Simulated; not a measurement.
# Charge states of Cs_Al in AlN

Cs on an Al site (Cs_Al) in AlN (F4̄3m), in a supercell of 54 atoms, by r²SCAN. Formation energies are given with chemical potentials of the pure elements. For Al that is the Al-rich limit. Other conditions shift all charge states alike, by an amount that depends on the compounds of Cs too. Each straight piece belongs to one charge state, whose charge is the slope; dots mark the transition levels.

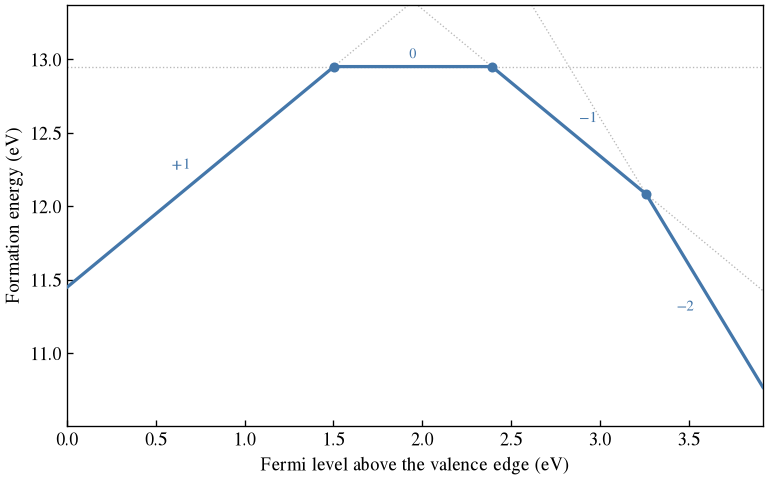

From the valence edge to the conduction edge the lowest charge state goes +1 → 0 → −1 → −2. The transition levels are ε(+1/0) = 1.50 eV, ε(0/−1) = 2.39 eV and ε(−1/−2) = 3.26 eV above the valence edge.

Charge states from +1 to −2 were run. The corrections for finite cell size reach 0.72 eV. The gap is 3.92 eV in r²SCAN, as a rule still less than the measured one. The chemical potential of Cs is that of the pure element; where a compound with the host's elements holds it more firmly, the true limit is lower, which raises all these energies alike and leaves the levels alone. Whether AlN takes this structure at room conditions isn't tested here.

Unless a measurement is named, the values are calculated.

Measured cost of this study's runs, whether or not they are used above, all on 4 threads of Arm Neoverse V1, shared host:

| run | level | formula | atoms | charge | k-mesh | cutoff | runs | wall time |
| --- | --- | --- | --- | --- | --- | --- | --- | --- |
| relaxation of atoms | r2SCAN | CsAl26N27 | 54 | -2 | 1×1×1 | 500 eV | 1 | 78 s |
| relaxation of atoms | r2SCAN, spin-polarised | CsAl26N27 | 54 | -1 | 1×1×1 | 500 eV | 1 | 4.2 min |
| relaxation of atoms | r2SCAN | CsAl26N27 | 54 | 0 | 1×1×1 | 500 eV | 1 | 1.8 min |
| relaxation of atoms | r2SCAN, spin-polarised | CsAl26N27 | 54 | 0 | 1×1×1 | 500 eV | 1 | 3.2 min |
| relaxation of atoms | r2SCAN, spin-polarised | CsAl26N27 | 54 | +1 | 1×1×1 | 500 eV | 2 | 2.8 to 5.8 min each |
| relaxation of atoms and bands | r2SCAN | AlN | 2 | 0 | 3×3×3 | 500 eV | 1 | 2.3 s |
| SCF, from a saved state | r2SCAN | CsAl26N27 | 54 | -2 | 2×2×2 | 500 eV | 1 | 49 s |
| SCF, from a saved state | r2SCAN | CsAl26N27 | 54 | 0 | 2×2×2 | 500 eV | 5 | 45 to 63 s each |
| SCF and fields at the nuclei, from a saved state | r2SCAN, spin-polarised | CsAl26N27 | 54 | -1 | 2×2×2 | 500 eV | 1 | 2.1 min |
| SCF and fields at the nuclei, from a saved state | r2SCAN, spin-polarised | CsAl26N27 | 54 | 0 | 2×2×2 | 500 eV | 1 | 2.5 min |
| SCF and fields at the nuclei, from a saved state | r2SCAN, spin-polarised | CsAl26N27 | 54 | +1 | 2×2×2 | 500 eV | 2 | 2.1 to 16 min each |
| SCF and bands | r2SCAN | AlN | 2 | 0 | 6×6×6 | 500 eV | 1 | 1.8 s |
| place-levels (post-processing) | r2SCAN | CsAl26N27 | 54 | 0 | – | – | 1 | 0.65 s |

Each time is that of one step. Some steps read the files of earlier runs, which need not all be listed here.
